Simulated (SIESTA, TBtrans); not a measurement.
# Transport through 1,9-nonanedithiolate between adatoms on two Cu(111) faces, 3 x 3 cell, part 2 of 2

A study of how the conductance of 1,9-nonanedithiolate between adatoms on two Cu(111) faces, 3 x 3 cell changes with the level of theory. The current runs along the third cell vector; the first and last atoms are layers of the leads.

SIESTA 5.4.2 and TBtrans 5.4.2; PBE, numerical atomic orbitals (DZP), PseudoDojo norm-conserving files converted to PSML; other levels are named step by step (the session's first sound run).

So far. Step 2 (The electrode): SIESTA lists orbital radii in bohr. The longest on the lead's atoms, 6.29 bohr, is 3.33 Å, so two such orbitals overlap up to 6.66 Å; the nearest atoms of layers two apart are 8.54 Å apart. The projectors of the pseudopotentials let the Hamiltonian reach a little farther than the overlap. Step 3 (Self-consistent junction, 0 V, case PBE, DZP): This run is periodic; the leads' self-energies come in only at the next step.

In doubt: a PseudoDojo file used here is known to give poor structures and forces (steps 4, 5, 6), which bears on pressures, cells, forces and phonons.

## 4. Transmission at zero bias, case PBE, DZP

This step: PBE, numerical atomic orbitals (DZP), PseudoDojo norm-conserving files converted to PSML; Hamiltonian of the periodic cell between leads' self-energies (TBtrans 5.4.2).

T(E) comes from the Green function of the saved Hamiltonian with both leads attached, energy by energy.

Contents of TBT.fdf:

```
TS.Voltage 0 eV
TBT.HS DEV.TSHS
%block TBT.k
  4 0 0 0.0
  0 4 0 0.0
  0 0 1 0.0
%endblock TBT.k
%block TBT.Contour.line
  from -1.02 eV to 1.02 eV
  delta 0.04 eV
  method mid-rule
%endblock TBT.Contour.line
TBT.T.Bulk true
TBT.DOS.Gf true
TBT.T.Eig 3
TBT.Elecs.Eta 0.0001 eV
%include DEV.fdf
```

The run is started by

```console
$ OMP_NUM_THREADS=1 mpirun -n 4 tbtrans TBT.fdf > dzp.tbt0.out
```

Log:

```text
[set-up: chosen lines alone; mixer, timer, moment and ruler lines and repeats of a warning are left out throughout]
                           *  WELCOME TO TBtrans  *
reinit: Reading from file TBT.fdf
reinit: System Label: DEV
tbt: Number of transport k-points = 10
tbt: Electronic temperature (reference)             =  300.0000 K
tbt: No applied bias
tbt:           >> Electrodes <<
tbt: >> Left
tbt:   Chemical shift                               =    0.000000 eV
tbt:   Electronic temperature                       =  300.000000 K
tbt:   Electrode self-energy imaginary Eta          =  0.1000E-03 eV
tbt: >> Right
tbt:   Chemical shift                               =    0.000000 eV
tbt:   Electronic temperature                       =  300.000000 K
tbt:   Electrode self-energy imaginary Eta          =  0.1000E-03 eV
ts:              >> TBtrans contour <<
 Left principal cell is perfect!
 Right principal cell is perfect!
Region (49): [A]-device
  [ 28 -- 76 ]
  [ 1 -- 27 ]
  [ 28 -- 38 ]
  [ 77 -- 103 ]
  [ 58 -- 76 ]
Region (5): [TRI] device region
tbt: [memory] sum of electrode and sparse: 59.846 MB
tbt: Estimated file size of DEV.TBT.nc: 3.216 MB
[...]
Currents (ensure entire Fermi function window):
Left -> Right, V [V] / I [A]:  0.00000     V /  0.00000     A
Left -> Right, V [V] / P [W]:  0.00000     V /  0.00000     W
```

Run time: 30 min. Hardware: 4 MPI ranks of Arm Neoverse V1, shared host; peak memory 0.68 GiB.

This step gave:

| Item | Value |
| --- | --- |
| transmission at the Fermi level | 6.58e-5 |
| open channels of the lead | 7.310 |
| conductance | 5.93e-5 G₀ |

One spin. Transmission against energy, zero at the Fermi level:

```csv
energy (eV),transmission
-1.000,1.7e-4
-0.880,2.6e-4
-0.760,2.1e-4
-0.640,1.4e-4
-0.520,1.1e-4
-0.400,9.8e-5
-0.280,6.9e-5
-0.160,4.4e-5
-0.040,4.5e-5
0.000,6.6e-5
0.040,7.8e-5
0.160,3.3e-5
0.280,2.2e-5
0.400,1.8e-5
0.520,1.6e-5
0.640,1.6e-5
0.760,1.5e-5
0.880,1.9e-5
1.000,1.3e-5
```

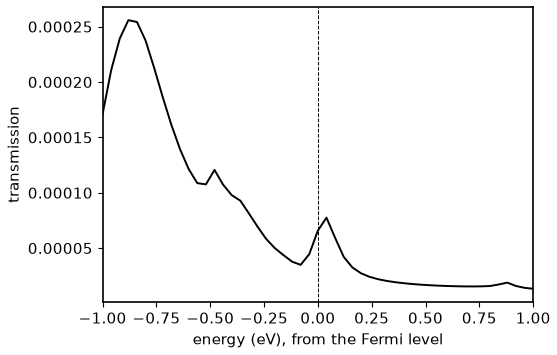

Transmission, plotted against energy.

At the mean Fermi level; k in fractions of b1, b2. Transmission by k:

```csv
k1,k2,weight,t
-0.25,-5.90e-19,0.125,1.21e-4
0,0,0.0625,3.58e-5
0.5,1.18e-18,0.0625,2.93e-5
-0.25,0.25,0.125,3.04e-5
0,0.25,0.125,1.35e-4
0.25,0.25,0.125,1.21e-4
0.5,0.25,0.125,3.08e-5
-0.25,0.5,0.125,2.91e-5
0,0.5,0.0625,2.83e-5
0.5,0.5,0.0625,2.68e-5
```

One spin. The open channels of the lead by energy, zero at the Fermi level:

```csv
energy (eV),open channels of the lead
-1.000,5.69
-0.800,5.81
-0.600,5.81
-0.400,6.56
-0.200,7.68
0.000,7.31
0.200,7.31
0.400,7.31
0.600,7.31
0.800,7.31
1.000,7.31
```

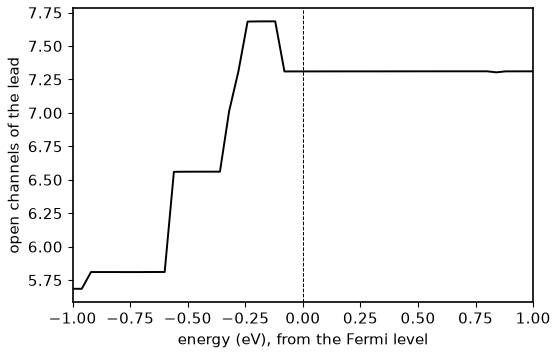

Open channels of the lead, plotted against energy.

The eigenchannel transmission by energy, zero at the Fermi level:

```csv
energy (eV),channel 1,channel 2
-1.000,1.7e-4,4.2e-6
-0.880,2.5e-4,3.4e-6
-0.760,2.1e-4,3.4e-6
-0.640,1.3e-4,4.4e-6
-0.520,9.9e-5,8.8e-6
-0.400,7.3e-5,2.5e-5
-0.280,5.2e-5,1.7e-5
-0.160,3.8e-5,5.6e-6
-0.040,4.2e-5,2.1e-6
0.000,6.4e-5,1.6e-6
0.040,7.6e-5,1.3e-6
0.160,3.2e-5,8.3e-7
0.280,2.1e-5,6.2e-7
0.400,1.8e-5,5.1e-7
0.520,1.6e-5,4.3e-7
0.640,1.5e-5,3.9e-7
0.760,1.5e-5,3.5e-7
0.880,1.9e-5,2.5e-7
1.000,1.3e-5,2.2e-7
```

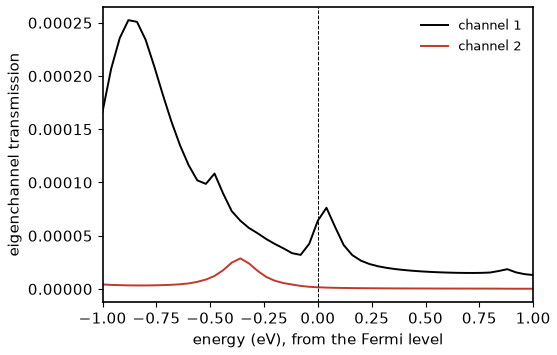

Eigenchannel transmission, plotted against energy.

The conductance is 5.9e-5 G0. The largest eigenchannels at the Fermi level pass 6.4e-5 and 1.6e-6 (means over the transverse mesh). By hand: With G0 = 2e²/h = 77.48 µS, G = 5.9e-5 × 77.48 µS = 0.00460 µS, a resistance of 218 MΩ a cell.

## 5. Self-consistent junction, 0 V, case basis SZP

This step: PBE, numerical atomic orbitals (SZP), PseudoDojo norm-conserving files converted to PSML; periodic run of the junction (SIESTA 5.4.2).

Changed here: basis SZP. A smaller basis is cheaper as a rule and a larger one more complete; the conductance shows what that is worth. The electrode was run again at this level first.

Contents of DEV.fdf:

```
SystemLabel DEV
NumberOfAtoms 103
NumberOfSpecies 4
%block ChemicalSpeciesLabel
  1 29 Cu
  2 16 S
  3 1 H
  4 6 C
%endblock ChemicalSpeciesLabel
LatticeConstant 1.0 Ang
%block LatticeVectors
  7.721606 0.000000 0.000000
  3.860803 6.687107 0.000000
  0.000000 0.000000 32.595282
%endblock LatticeVectors
AtomicCoordinatesFormat Ang
%block AtomicCoordinatesAndAtomicSpecies
  0.000000 0.000000 1.050777 1
  1.286934 2.229036 1.050777 1
  2.573869 4.458071 1.050777 1
  2.573869 0.000000 1.050777 1
  3.860803 2.229036 1.050777 1
  5.147737 4.458071 1.050777 1
  5.147737 0.000000 1.050777 1
  6.434672 2.229036 1.050777 1
  7.721606 4.458071 1.050777 1
  1.286934 0.743012 3.152332 1
  2.573869 2.972048 3.152332 1
  3.860803 5.201083 3.152332 1
  3.860803 0.743012 3.152332 1
  5.147737 2.972048 3.152332 1
  6.434672 5.201083 3.152332 1
  6.434672 0.743012 3.152332 1
  7.721606 2.972048 3.152332 1
  9.008540 5.201083 3.152332 1
  2.573869 1.486024 5.253887 1
  3.860803 3.715059 5.253887 1
  5.147737 5.944095 5.253887 1
  5.147737 1.486024 5.253887 1
  6.434672 3.715059 5.253887 1
  7.721606 5.944095 5.253887 1
  7.721606 1.486024 5.253887 1
  9.008540 3.715059 5.253887 1
  10.295475 5.944095 5.253887 1
  3.860803 2.229036 7.145287 1
  4.954264 4.140935 7.841614 2
  7.024953 4.981273 8.706885 3
[... 67 atom lines left out ...]
  5.147737 1.486024 31.544505 1
  6.434672 3.715059 31.544505 1
  7.721606 5.944095 31.544505 1
  7.721606 1.486024 31.544505 1
  9.008540 3.715059 31.544505 1
  10.295475 5.944095 31.544505 1
%endblock AtomicCoordinatesAndAtomicSpecies
XC.Functional GGA
XC.Authors PBE
PAO.BasisSize SZP
PAO.EnergyShift 0.01 Ry
PAO.SplitNorm 0.15
Mesh.Cutoff 300 Ry
ElectronicTemperature 300 K
Spin non-polarized
MaxSCFIterations 200
SCF.MustConverge true
SCF.DM.Tolerance 0.0001
SCF.H.Tolerance 0.001 eV
SCF.Mixer.Method Pulay
SCF.Mixer.Weight 0.05
SCF.Mixer.History 10
WriteMullikenPop 1
%block kgrid.MonkhorstPack
  4 0 0 0.0
  0 4 0 0.0
  0 0 2 0.0
%endblock kgrid.MonkhorstPack
%block TS.Elecs
  Left
  Right
%endblock TS.Elecs
%block TS.Elec.Left
  HS ELEC.TSHS
  chemical-potential Left
  semi-inf-direction -A3
  electrode-position 1
  bulk false
  Eta 0.0001 eV
  Out-of-core true
  tbt.Out-of-core false
%endblock TS.Elec.Left
%block TS.Elec.Right
  HS ELEC.TSHS
  chemical-potential Right
  semi-inf-direction +A3
  electrode-position end -1
  bulk false
  Eta 0.0001 eV
  Out-of-core true
  tbt.Out-of-core false
%endblock TS.Elec.Right
%block TS.ChemPots
  Left
  Right
%endblock TS.ChemPots
%block TS.ChemPot.Left
  mu V/2
  contour.eq
    begin
      C-Left
      T-Left
    end
%endblock TS.ChemPot.Left
%block TS.Contour.C-Left
  part circle
  from -130.0 eV + V/2 to -10 kT + V/2
  points 40
  method g-legendre
%endblock TS.Contour.C-Left
%block TS.Contour.T-Left
  part tail
  from prev to inf
  points 10
  method g-fermi
%endblock TS.Contour.T-Left
%block TS.ChemPot.Right
  mu -V/2
  contour.eq
    begin
      C-Right
      T-Right
    end
%endblock TS.ChemPot.Right
%block TS.Contour.C-Right
  part circle
  from -130.0 eV - V/2 to -10 kT - V/2
  points 40
  method g-legendre
%endblock TS.Contour.C-Right
%block TS.Contour.T-Right
  part tail
  from prev to inf
  points 10
  method g-fermi
%endblock TS.Contour.T-Right
TS.Elecs.Neglect.Principal true
TS.Contours.Eq.Pole 2.5 eV
%block TS.Contours.nEq
  neq
%endblock TS.Contours.nEq
%block TS.Contour.nEq.neq
  part line
  from -|V|/2 - 5 kT to |V|/2 + 5 kT
  delta 0.02 eV
  method mid-rule
%endblock TS.Contour.nEq.neq
SaveElectrostaticPotential true
DM.UseSaveDM true
SolutionMethod diagon
TS.HS.Save true
```

The run is started by

```console
$ OMP_NUM_THREADS=1 mpirun -n 4 siesta DEV.fdf > szp.scf0.out
```

Log:

```text
[...]
initatomlists: Number of atoms, orbitals, and projectors:    103  1133  1530
siesta: k-grid: Number of k-points = 23
Attempting to read DM from file... Failed...
InitMesh: MESH = 72 x 72 x 360 = 1866240
[...]
iscf     Eharris(eV)        E_KS(eV)     FreeEng(eV)     dDmax    Ef(eV) dHmax(eV)
[...]
scf:   28  -384025.651265  -384025.651253  -384025.716974  0.000120 -2.672502  0.003504
   scf:   29  -384025.651282  -384025.651269  -384025.716984  0.000209 -2.672263  0.003793
   scf:   30  -384025.651273  -384025.651271  -384025.716985  0.000057 -2.672311  0.001021
   scf:   31  -384025.651273  -384025.651272  -384025.716985  0.000017 -2.672362  0.000876
[...]
SCF Convergence by DM+H criterion
max |DM_out - DM_in|         :     0.0000173119
max |H_out - H_in|      (eV) :     0.0008756958
SCF cycle converged after 31 iterations
siesta:         Total = -384025.651272
siesta:         Fermi =      -2.672362
dhscf: Vacuum level (max, mean) =    2.045049    1.537164 eV
Job completed
```

It took 27 min on 4 MPI ranks; peak memory 1.5 GiB.

This step gave:

| Quantity | Value |
| --- | --- |
| free energy | -384025.7170 eV |
| Fermi energy | -2.672 eV |
| orbitals | 1133 |

The largest force on an atom between the electrode layers is 2.6 eV/Å, so this geometry lies well off its minimum at this level.

## 6. T(E) at 0 V, case basis SZP

This step: PBE, numerical atomic orbitals (SZP), PseudoDojo norm-conserving files converted to PSML; Hamiltonian of the periodic cell between leads' self-energies (TBtrans 5.4.2).

TBT.fdf is that of step 4.

The run is started by

```console
$ OMP_NUM_THREADS=1 mpirun -n 4 tbtrans TBT.fdf > szp.tbt0.out
```

Log:

```text
[set-up: chosen lines alone; mixer, timer, moment and ruler lines and repeats of a warning are left out throughout]
                           *  WELCOME TO TBtrans  *
reinit: Reading from file TBT.fdf
reinit: System Label: DEV
tbt: Number of transport k-points = 10
tbt: Electronic temperature (reference)             =  300.0000 K
tbt: No applied bias
tbt:           >> Electrodes <<
tbt: >> Left
tbt:   Chemical shift                               =    0.000000 eV
tbt:   Electronic temperature                       =  300.000000 K
[...]
tbt:   Electronic temperature                       =  300.000000 K
tbt:   Electrode self-energy imaginary Eta          =  0.1000E-03 eV
ts:              >> TBtrans contour <<
 Left principal cell is perfect!
 Right principal cell is perfect!
Region (49): [A]-device
  [ 28 -- 76 ]
  [ 1 -- 27 ]
  [ 28 -- 38 ]
  [ 77 -- 103 ]
  [ 58 -- 76 ]
Region (5): [TRI] device region
tbt: [memory] sum of electrode and sparse: 33.492 MB
tbt: Estimated file size of DEV.TBT.nc: 2.229 MB
[...]
Currents (ensure entire Fermi function window):
Left -> Right, V [V] / I [A]:  0.00000     V /  0.00000     A
Left -> Right, V [V] / P [W]:  0.00000     V /  0.00000     W
```

It took 9.9 min on 4 MPI ranks; peak memory 0.43 GiB.

Numbers from this step:

| Quantity | Value |
| --- | --- |
| transmission at the Fermi level | 2.21e-5 |
| conductance | 2.58e-5 G₀ |

One spin. Transmission against energy, zero at the Fermi level:

```csv
energy (eV),transmission
-1.000,7.0e-5
-0.840,1.2e-4
-0.800,1.1e-4
-0.600,5.7e-5
-0.400,5.2e-5
-0.200,3.0e-5
0.000,2.2e-5
0.080,4.4e-5
0.200,2.1e-5
0.400,1.2e-5
0.600,1.1e-5
0.800,1.1e-5
1.000,1.1e-5
```

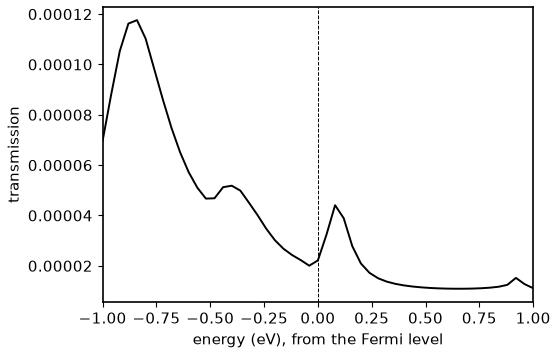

Transmission, plotted against energy.

The conductance is 2.6e-5 G0, 0.44 times that of the case PBE, DZP. That is a thermal mean; T at the Fermi level itself gives 2.2e-5 G0, and T(E) is not smooth near it. The largest eigenchannels at the Fermi level pass 2.1e-5 and 1.0e-6 (means over the transverse mesh).

## 7. The ladder of levels

This step: transmission of one junction over levels of basis, functional and code, with cost (SIESTA post-processed).

The levels are set side by side. They share one geometry, unless a row names other leads, so they differ by the settings that each row names.

Times from shared hosts. Ladder, by row:

```csv
level,program,"T at E_F, sum over listed spins",conductance (G0),r.m.s. of T(E) from the first row,"core-minutes, all zero-bias steps"
"PBE, DZP",TBtrans,6.58e-5,5.93e-5,0,400.5
basis SZP,TBtrans,2.21e-5,2.58e-5,5.71e-5,154.7
```

1e-10 stands for smaller values and for energies where a level's lead has no channel. Transmission against energy, zero at the Fermi level:

```csv
energy (eV),"PBE, DZP",basis SZP
-1.000,1.7e-4,7.0e-5
-0.880,2.6e-4,1.2e-4
-0.760,2.1e-4,9.8e-5
-0.640,1.4e-4,6.5e-5
-0.520,1.1e-4,4.7e-5
-0.400,9.8e-5,5.2e-5
-0.280,6.9e-5,4.0e-5
-0.160,4.4e-5,2.7e-5
-0.040,4.5e-5,2.0e-5
0.000,6.6e-5,2.2e-5
0.040,7.8e-5,3.2e-5
0.160,3.3e-5,2.8e-5
0.280,2.2e-5,1.5e-5
0.400,1.8e-5,1.2e-5
0.520,1.6e-5,1.1e-5
0.640,1.6e-5,1.1e-5
0.760,1.5e-5,1.1e-5
0.880,1.9e-5,1.2e-5
1.000,1.3e-5,1.1e-5
```

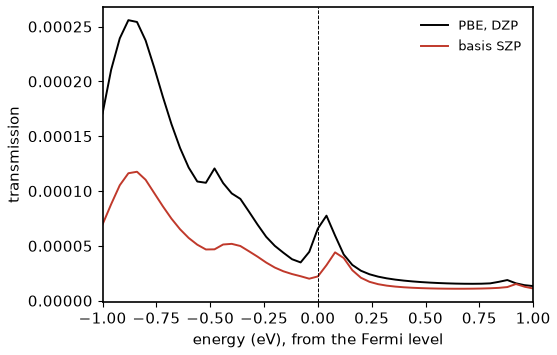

Transmission against energy.

## 8. Summary of results

| Quantity | Value |
| --- | --- |
| conductance, PBE, DZP | 5.9e-5 G₀ |
| conductance, basis SZP | 2.6e-5 G₀ |

**Reading.** The conductance is 5.9e-5 G0 by PBE, DZP and spans 2.6e-5 (basis SZP) to 5.9e-5 G0 (PBE, DZP) over the 2 levels of the ladder counted here; side tests aren't counted. So the choice decides the result. Among rungs that give a conductance the cost spans 155 to 401 core-minutes on shared hosts, where costs within about 30 % count as alike and the number of cycles enters too; no other level comes within 10 % of the conductance by PBE, DZP. The geometry stands as built, unrelaxed; at zero bias the first case bears forces up to 1.6 eV/Å on atoms away from the electrode layers. Semilocal functionals misplace molecular levels, as a rule towards the Fermi level. The lower face lies in the electrode layer itself, so the junction's own Hamiltonian is kept there and the leads enter by their self-energies alone. The chain is not all-trans: it holds at least one gauche torsion along the backbone. In the case PBE, DZP T(E) doesn't run one way near the Fermi level; it lies from 3.5e-5 to 7.8e-5 within 0.08 eV. The transverse mesh and the energy step were not refined, so the conductance is not shown to be converged. Of the session's 7 records, 1 is not shown: repeated electrode runs and relaxations, cycles of the same form as earlier ones, some side tests of settings, or summaries that rest on unsound runs.

[Logs are printed without paths, hosts, clocks, repeated set-up lines and the standing remarks that a program may print on its own settings, such as how far it seeks lower states.]

[Hosts, paths, dates, database ids (printed as entryN), source tags and the programs' standing remarks are cut or masked in the printed files.]

[The hand estimate by Mott's formula is printed only where it lies within 25 % of the full integral.]
